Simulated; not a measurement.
## Germanene monolayer in a perpendicular field

What dipole does a perpendicular field induce in the germanene monolayer? A positive field points along +c.

Main program and level: unnamed code; plane-wave DFT, PBE-D3(BJ), built-in PAW (set soft_1); PAW set soft_1.

**1. The starting structure**

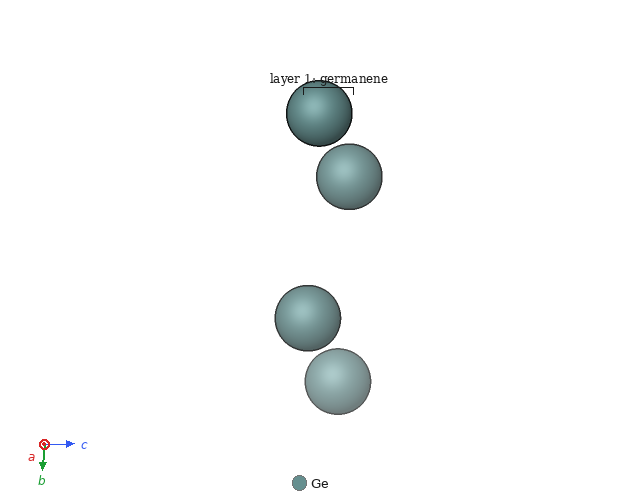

The starting structure, seen from the side, with the c axis across the page (germanium teal). 1×2×1 cells are drawn.

The cell holds 2 atoms: 2 Ge. Its edges and angles: a = 4.060 Å, b = 4.060 Å, c = 32.390 Å, α = 90.0°, β = 90.0°, γ = 120.0°. Vacuum lies along c.

**2. Relaxing the slab**

The starting cell is a guess, so the in-plane lattice and the atoms are relaxed first, with the slab cut off from its images along the normal.

The input, input.yaml:

```yaml
crystal:
  lattice:
    - [4.06, 0.0, 0.0]
    - [-2.03, 3.5160631394, 0.0]
    - [0.0, 0.0, 32.3899999992]
  atoms:
    - { symbol: Ge, position: [0.6666666667, 0.3333333333, 0.4893485644] }
    - { symbol: Ge, position: [0.3333333333, 0.6666666667, 0.5106514356] }
  periodic: [true, true, false]
kpoints:
  mp_grid: { grid: [12, 12, 1] }
hamiltonian:
  xc: pbe
  dispersion: d3bj
  pseudopotentials: { kind: paw, paw: { folder: soft_1 } }
scf:
  occupations: { method: fermi_dirac, width: 0.05 }
  convergence: { dr2_threshold: 1.0e-09 }
relax:
  f_tol: 0.004
  max_steps: 90
  cell: {}
output:
  write_potential: true
  write_density: true
  volumetric_format: npy
```

Launch:

```console
> dft run input.yaml --threads 2 --pin off --max-ram 3072MiB --backend cpu --events-out ev --progress --plain --runs-dir out
```

Numbers of over 12 decimals in the logs are rounded to 6 here.

The log of the run:

```text
Warning: relax.cell: scf.convergence.dr2_threshold = 1e-9 eV is looser than the 1.75014723173e-10 eV advised for a relaxation that steers and ends on the stress (1e-10 eV for each atom of the cell: 2, times the square of relax.cell.stress_2d_tol = 0.05 N/m over 10.7 Å (the atoms' height at the walk's start and 5 Å past either face), 4.677e-2 GPa, over a crystal's default 0.05). What an SCF threshold leaves in a stress goes as its square root, and in the free energy as the threshold itself, and one threshold admits the most on a small cell: [figures from the program's tests cut] Set scf.convergence.dr2_threshold to 1.75014723173e-10 eV or tighter. [rest of the remark cut]
Engine: dft, aarch64-unknown-linux-gnu
Pseudopotentials: kind: paw
Pseudopotential: Ge, paw, valence charge 14, recommended cutoff 420 eV (normal), soft_1/Ge.paw
Functional definition: PBE
  parameter kappa = 0.804
  parameter beta = 0.066725
  exchange = pbe_x(kappa = kappa, mu = beta*pi^2/3)
  correlation = pbe_c(beta = beta)
Crystal: 2 atoms, lattice volume = 462.374 Å³
Basis set: ecut = 420 eV, 9025 PW (Γ), exchange–correlation on 60×60×450 points (8 copies of the dense FFT grid, shifted against one another)
Bands: 18, of which v1, the nominal top of the filled ones, is band 14 counted from 1 (13 counted from 0)
Symmetry: 12 space group operations
Space group: P-3m1 (ITA 164), of the structure as read, at distance tolerance 7.7e-5 Å
k-points: 19 of 144
Non-local potential: Ge, projectors of the file, l = 0: 2, l = 1: 2, l = 2: 3, l = 3: 1
PAW form: soft (Blöchl's): semilocal exchange-correlation on the pseudo side does not see the compensation charge
PAW one-centre angular grid: Ge, 590 points (default); XC on 64 Gauss nodes
Initial density: superposition of atomic densities (neutral atoms: chi_scale 0, normalization atom)
Initial wavefunctions: pseudopotential atomic-orbital guess
Functional: x = pbe(κ = 0.804, μ = 0.219515), c = pbe(β = 0.066725)
iter 1 solved again at ethr=1.82e-3 eV; its pass at ethr=3.10e-3 eV (dr2=5.11e-1 eV) is discarded
SCF iter   1: F=—  HF=-8589.451391 eV  |F-HF|=—  |Δ(HF+E_count)|=         —  Δρ=9.87e-3  dr2=5.15e-1  ethr=1.82e-3  ⟨swp⟩=1.5  Hψ=2790  notcnv=0
preconditioner: auto → LDOS  [insulator: Δε(μ)=0.518 eV  Ē_g=8.722 eV  σ=0.050 eV  W_gap=0.52  n_scr=16 (ndim 8)  ℏωp=4.9 eV  f_vac=0.828  D(μ)=0.30/eV (n_scr^D=2)  ε∞_Penn≈1.3  β→1.0]
SCF iter   2: F=—  HF=-8589.342982 eV  |F-HF|=—  |Δ(HF+E_count)|=   1.08e-1  Δρ=2.44e-3  dr2=4.40e-2  ethr=1.82e-3  ⟨swp⟩=4.5  Hψ=865  notcnv=0  defer=1
SCF iter   3: F=—  HF=-8589.326393 eV  |F-HF|=—  |Δ(HF+E_count)|=   1.66e-2  Δρ=5.53e-4  dr2=1.87e-3  ethr=1.57e-4  ⟨swp⟩=4.7  Hψ=904  notcnv=0
SCF iter   4: F=—  HF=-8589.325744 eV  |F-HF|=—  |Δ(HF+E_count)|=   6.49e-4  Δρ=6.79e-5  dr2=2.01e-5  ethr=6.66e-6  ⟨swp⟩=3.5  Hψ=750  notcnv=0
SCF iter   5: F=—  HF=-8589.325758 eV  |F-HF|=—  |Δ(HF+E_count)|=   1.40e-5  Δρ=2.97e-5  dr2=2.90e-6  ethr=7.19e-8  ⟨swp⟩=3.2  Hψ=814  notcnv=0
SCF iter   6: F=—  HF=-8589.325749 eV  |F-HF|=—  |Δ(HF+E_count)|=   9.03e-6  Δρ=5.65e-6  dr2=1.06e-7  ethr=1.03e-8  ⟨swp⟩=2.5  Hψ=663  notcnv=0
SCF iter   7: F=—  HF=-8589.325749 eV  |F-HF|=—  |Δ(HF+E_count)|=   2.50e-7  Δρ=1.20e-6  dr2=5.91e-9  ethr=3.78e-10  ⟨swp⟩=3.4  Hψ=608  notcnv=0
SCF iter   8: F=-8589.325749 eV  HF=-8589.325749 eV  |F-HF|=1.14e-9  |Δ(HF+E_count)|=   2.90e-8  Δρ=1.04e-7  dr2=3.99e-11  ethr=3.57e-12  ⟨swp⟩=10.8  Hψ=2281  notcnv=0
SCF 1 converged in 8 iterations: F = -8589.325749 eV  dr2 = 3.99e-11
  greatest PAW one-centre occupation: 0.998 electrons in one spin orbital (limit 2), on the Ge atom at site 1 (counted from 0), in its partial waves of l = 2
relax step   1: F+E_penalty+E_count = -8589.32574889 eV  Δ(F+E_penalty+E_count) = +0.000e0 eV  max|allowed force component| = 6.433e-2 eV/Å  Δτ_max = 0.0000 Å  P = -0.643 N/m  Ω = 462.374 Å³  fix = [c, alpha, beta]  reactions: c -0.000 N/m  (8 SCF iters, accepted)
Crystal: 2 atoms, lattice volume = 457.898 Å³
Basis set: ecut = 420 eV, 8989 PW (Γ), exchange–correlation on 60×60×450 points (8 copies of the dense FFT grid, shifted against one another)
Initial density: handed on by an earlier stage of this run
Initial wavefunctions: those handed on with the density
iter 1 solved again at ethr=8.68e-7 eV; its pass at ethr=3.10e-3 eV (dr2=2.43e-4 eV) is discarded
SCF iter   1: F=—  HF=-8589.330119 eV  |F-HF|=—  |Δ(HF+E_count)|=         —  Δρ=1.75e-4  dr2=2.68e-4  ethr=8.68e-7  ⟨swp⟩=3.3  Hψ=2357  notcnv=0
preconditioner: auto → LDOS  [metal: Δε(μ)=0.454 eV  Ē_g=8.454 eV  σ=0.050 eV  W_gap=0.50  n_scr=16 (ndim 8)  ℏωp=4.9 eV  f_vac=0.841  D(μ)=0.28/eV (n_scr^D=2)  β→1.0]
SCF iter   2: F=—  HF=-8589.330061 eV  |F-HF|=—  |Δ(HF+E_count)|=   5.77e-5  Δρ=9.38e-5  dr2=6.84e-5  ethr=8.68e-7  ⟨swp⟩=2.6  Hψ=643  notcnv=0
SCF iter   3: F=—  HF=-8589.330051 eV  |F-HF|=—  |Δ(HF+E_count)|=   9.90e-6  Δρ=1.74e-5  dr2=1.36e-6  ethr=2.44e-7  ⟨swp⟩=2.8  Hψ=624  notcnv=0
SCF iter   4: F=—  HF=-8589.330045 eV  |F-HF|=—  |Δ(HF+E_count)|=   6.06e-6  Δρ=4.12e-6  dr2=5.85e-8  ethr=4.86e-9  ⟨swp⟩=3.5  Hψ=797  notcnv=0
SCF iter   5: F=—  HF=-8589.330045 eV  |F-HF|=—  |Δ(HF+E_count)|=   5.20e-8  Δρ=1.09e-6  dr2=3.27e-9  ethr=2.09e-10  ⟨swp⟩=2.5  Hψ=718  notcnv=0
SCF iter   6: F=-8589.330045 eV  HF=-8589.330045 eV  |F-HF|=1.03e-9  |Δ(HF+E_count)|=   2.12e-8  Δρ=1.78e-7  dr2=8.75e-11  ethr=3.57e-12  ⟨swp⟩=10.1  Hψ=2195  notcnv=0
SCF 2 converged in 6 iterations: F = -8589.330045 eV  dr2 = 8.75e-11
relax step   2: F+E_penalty+E_count = -8589.33004534 eV  Δ(F+E_penalty+E_count) = -4.296e-3 eV  max|allowed force component| = 4.097e-2 eV/Å  Δτ_max = 0.0001 Å  P = -0.330 N/m  Ω = 457.898 Å³  energy of the carried Pulay correction = +7.160e-5 eV  fix = [c, alpha, beta]  reactions: c -0.000 N/m  (6 SCF iters, accepted)
Crystal: 2 atoms, lattice volume = 453.512 Å³
Basis set: ecut = 420 eV, 8905 PW (Γ), exchange–correlation on 60×60×450 points (8 copies of the dense FFT grid, shifted against one another)
iter 1 solved again at ethr=7.47e-7 eV; its pass at ethr=3.10e-3 eV (dr2=2.09e-4 eV) is discarded
SCF iter   1: F=—  HF=-8589.331601 eV  |F-HF|=—  |Δ(HF+E_count)|=         —  Δρ=2.00e-4  dr2=2.28e-4  ethr=7.47e-7  ⟨swp⟩=3.3  Hψ=2340  notcnv=0
preconditioner: auto → LDOS  [metal: Δε(μ)=0.455 eV  Ē_g=8.508 eV  σ=0.050 eV  W_gap=0.50  n_scr=16 (ndim 8)  ℏωp=4.9 eV  f_vac=0.841  D(μ)=0.28/eV (n_scr^D=2)  β→1.0]
SCF iter   2: F=—  HF=-8589.331574 eV  |F-HF|=—  |Δ(HF+E_count)|=   2.69e-5  Δρ=9.25e-5  dr2=5.76e-5  ethr=7.47e-7  ⟨swp⟩=2.5  Hψ=646  notcnv=0
SCF iter   3: F=—  HF=-8589.331564 eV  |F-HF|=—  |Δ(HF+E_count)|=   9.86e-6  Δρ=1.78e-5  dr2=1.40e-6  ethr=2.06e-7  ⟨swp⟩=2.8  Hψ=646  notcnv=0
SCF iter   4: F=—  HF=-8589.331555 eV  |F-HF|=—  |Δ(HF+E_count)|=   9.76e-6  Δρ=4.18e-6  dr2=5.87e-8  ethr=4.99e-9  ⟨swp⟩=3.3  Hψ=777  notcnv=0
SCF iter   5: F=—  HF=-8589.331555 eV  |F-HF|=—  |Δ(HF+E_count)|=   9.71e-8  Δρ=9.54e-7  dr2=2.60e-9  ethr=2.10e-10  ⟨swp⟩=2.6  Hψ=757  notcnv=0
SCF iter   6: F=-8589.331555 eV  HF=-8589.331555 eV  |F-HF|=5.06e-10  |Δ(HF+E_count)|=   1.13e-8  Δρ=1.30e-7  dr2=4.89e-11  ethr=3.57e-12  ⟨swp⟩=10.2  Hψ=2203  notcnv=0
SCF 3 converged in 6 iterations: F = -8589.331555 eV  dr2 = 4.89e-11
relax step   3: F+E_penalty+E_count = -8589.33155459 eV  Δ(F+E_penalty+E_count) = -1.509e-3 eV  max|allowed force component| = 1.243e-2 eV/Å  Δτ_max = 0.0038 Å  P = +0.020 N/m  Ω = 453.512 Å³  energy of the carried Pulay correction = +1.424e-4 eV  fix = [c, alpha, beta]  reactions: c +0.000 N/m  (6 SCF iters, accepted)
[...]
relax step   4: F+E_penalty+E_count = -8589.33157386 eV  Δ(F+E_penalty+E_count) = -1.927e-5 eV  max|allowed force component| = 2.087e-3 eV/Å  Δτ_max = 0.0018 Å  P = +0.001 N/m  Ω = 453.612 Å³  energy of the carried Pulay correction = +1.408e-4 eV  fix = [c, alpha, beta]  reactions: c +0.000 N/m  (5 SCF iters, accepted)
Basis set: ecut = 420 eV, 8905 PW (Γ), exchange–correlation on 54×54×450 points (8 copies of the dense FFT grid, shifted against one another)
Initial wavefunctions: pseudopotential atomic-orbital guess (no wavefunctions were taken with the density)
iter 1 solved again at ethr=1.51e-7 eV; its pass at ethr=3.10e-3 eV (dr2=4.22e-5 eV) is discarded
SCF iter   1: F=—  HF=-8589.331461 eV  |F-HF|=—  |Δ(HF+E_count)|=         —  Δρ=5.04e-6  dr2=2.92e-8  ethr=1.51e-7  ⟨swp⟩=5.1  Hψ=3437  notcnv=0
preconditioner: auto → LDOS  [metal: Δε(μ)=0.498 eV  Ē_g=8.484 eV  σ=0.050 eV  W_gap=0.50  n_scr=16 (ndim 8)  ℏωp=4.9 eV  f_vac=0.842  D(μ)=0.28/eV (n_scr^D=2)  β→1.0]
SCF iter   2: F=—  HF=-8589.331437 eV  |F-HF|=—  |Δ(HF+E_count)|=   2.42e-5  Δρ=1.69e-6  dr2=1.02e-8  ethr=1.04e-10  ⟨swp⟩=4.0  Hψ=928  notcnv=0
SCF iter   3: F=—  HF=-8589.331437 eV  |F-HF|=—  |Δ(HF+E_count)|=   9.98e-9  Δρ=6.15e-7  dr2=1.24e-9  ethr=3.63e-11  ⟨swp⟩=2.1  Hψ=611  notcnv=0
SCF iter   4: F=-8589.331437 eV  HF=-8589.331437 eV  |F-HF|=6.35e-10  |Δ(HF+E_count)|=   1.79e-9  Δρ=1.20e-7  dr2=5.41e-11  ethr=3.57e-12  ⟨swp⟩=14.9  Hψ=2628  notcnv=0
SCF 5 converged in 4 iterations: F = -8589.331437 eV  dr2 = 5.41e-11
relax step   5: F+E_penalty+E_count = -8589.33143675 eV  Δ(F+E_penalty+E_count) = +1.371e-4 eV  max|allowed force component| = 2.057e-3 eV/Å  Δτ_max = 0.0000 Å  P = +0.001 N/m  Ω = 453.612 Å³  fix = [c, alpha, beta]  reactions: c +0.000 N/m  stress off target by 6.09e-4 N/m on what of the cell is left free  SCF on the basis re-selected at this cell (its energy is not comparable with the rows above)  (4 SCF iters)
basis re-selected at this cell: Δ(F+E_penalty+E_count) = +1.371e-4 eV, ΔP = -0.001 N/m vs the last step (what re-selecting the basis moved, of the pressure what is left beyond the Pulay correction that the steps carried, after the strain that the cell walked since its last selection, with what the two solves' SCF thresholds leave and, on support functions, any second-order correction that the steps lacked; it is no measure of the basis error at this ecutwfc). The dense FFT grid was sized anew with the basis: this SCF ran on 27×27×225 points, the steps before it on 30×30×225, so part of this shift can come from that change (see relax.cell in the input reference). [rest of the remark cut]
WARN: The output density's exchange-correlation potential varies sharply where the density is thin. Do not read a vacuum level from v_tot or v_xc, or from such a field of the output density. On a cell that repeats whose density bears no net charge and no dipole along the vacuum's axis use v_es (v_loc + v_h of the components); under efield.dipole_correction with no amplitude use v_es + v_field, which holds any externa [...]
SCF converged after 4 iterations
Free energy (F): -8589.331437 eV
Harris-Foulkes:  -8589.331437 eV  (|F-HF|=6.35e-10)
Internal energy: -8589.329501 eV  (E = F + TS)
E sigma→0 (E₀):  -8589.330469 eV
Entropy (-TS):   -0.001936 eV (-0.968 meV/atom)
Fermi energy:    -4.465238 eV
--- Per-component energies (eV) ---
  E_band       = -651.603078
  E_kinetic    = 183.088545
  E_local      = -41998.318940  (includes V_loc(G=0)·N_el)
  E_nonlocal   = 432.014305
  E_hartree    = 20717.779192
  E_xc         = -142.085467
  E_vxc        = -128.249188  (∫ρ·V_xc dr)
  E_paw        = -4022.556924  (= ΣΔE_a)
  E_vpaw       = -575.696444  (= ΣTr[D̂ρ^β])
  E_aug_tail   = 0.000032  (compensation charges beyond the density's cutoff)
  E_ewald      = 16241.058203
  E_disp       = -0.308447  (pairwise vdW)
  E_smearing   = -0.001936  (= −TS)
  E_closure    = -0.000000  (closes the sum)
  Σ components = -8589.331437   (vs F -8589.331437, Δ=0.00e0)
--- Forces (eV/Å), atoms counted from 1 ---
  atom   1  Ge     0.00000000     0.00000000     0.00205712
  atom   2  Ge     0.00000000    -0.00000000    -0.00205712
  max |Σ_I F_I| component: 4.34e-19 eV/Å
--- 2D stress c σ (N/m, compression-positive) ---
        0.000609       0.000000      -0.000000
        0.000000       0.000609      -0.000000
       -0.000000      -0.000000       0.000000
  P = ½ c Tr σ = 0.0006 N/m
--- Band table (eV; the first three rows and the last of 19) ---
  k-point 0: bands = [... 10 lower, -15.7717, -7.9982, -4.8994, -4.8994, -3.8630, -2.1641, -0.5531, -0.5531]
  k-point 1: bands = [... 10 lower, -15.6950, -8.0485, -5.7673, -5.0601, -3.0017, -2.1273, -0.6502, -0.2607]
  k-point 2: bands = [... 10 lower, -15.4667, -8.4307, -6.5480, -5.4294, -2.4185, -2.0581, -0.3758, 0.0923]
  k-point 18: bands = [... 10 lower, -12.7004, -12.7004, -8.2069, -4.4652, -4.4652, -0.0549, 1.8718, 1.8718]
  the weakly bound empty levels are not read free of the cell's end (no_gap_told)
--- Relaxed structure (4 steps of the walk, 4 accepted, 1 SCFs on fresh bases) ---
  F+E_penalty+E_count = -8589.33143675 eV   max|allowed force component| = 2.057e-3 eV/Å   (the final SCF, on the basis selected at the relaxed cell)
  cell:  # Å, volume = 453.6123 Å³
    - [4.021348, 0, 0]
    - [-2.010674, 3.482589, 0]
    - [0, 0, 32.3899999992]
  atoms:
    - { symbol: Ge, position: [0.666667, 0.333333, 0.489412] }
    - { symbol: Ge, position: [0.333333, 0.666667, 0.510588] }
```

Elapsed: 21 s, on 2 threads of Arm Neoverse V1, shared host; peak memory 0.64 GiB.

Relaxation path:

```tsv
step	energy less that of the first step (eV)	largest force component (eV/Å)	volume (Å³)
1	0.0000	0.0643	462.37
2	-0.0043	0.0410	457.90
3	-0.0058	0.0124	453.51
4	-0.0058	0.0021	453.61
5*	-0.0057	0.0021	453.61
```

Relaxation steps marked * repeat the geometry before them on a plane-wave basis chosen anew for their cell, so energy and pressure can jump there.

The run keeps the 12 symmetry operations that it works with, so distortions that break them were not tested.

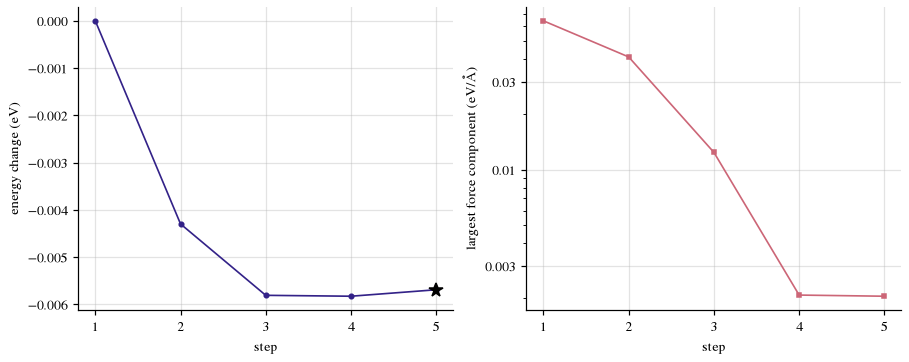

Energy and largest force along the relaxation. Stars mark steps on a basis chosen anew.

```tsv
cell as run	before	after	change
a (Å)	4.060	4.021	-1.0 %
b (Å)	4.060	4.021	-1.0 %
```

Final coordinates:

```
Ge
1.0
     4.02135    0.00000    0.00000
    -2.01067    3.48259    0.00000
     0.00000    0.00000   32.39000
Ge
2
Direct
  0.66667 0.33333 0.48941
  0.33333 0.66667 0.51059
```

Numbers from this step:

* energy at zero smearing: -8589.3305 eV

The lattice constant a goes from 4.060 to 4.021 Å.

(Part 1 of 2 ends here.)

[Logs are printed without paths, hosts, clocks, repeated set-up lines and the standing remarks that a program may print on its own settings, such as how far it seeks lower states.]

[Hosts, paths, dates, database ids (printed as entryN), source tags and the programs' standing remarks are cut or masked in the printed files.]

[Maps of the electrostatic potential energy from the program leave out the sawtooth potential of an applied field or a dipole correction, so their vacuum need not be flat; planar profiles and work functions include it.]
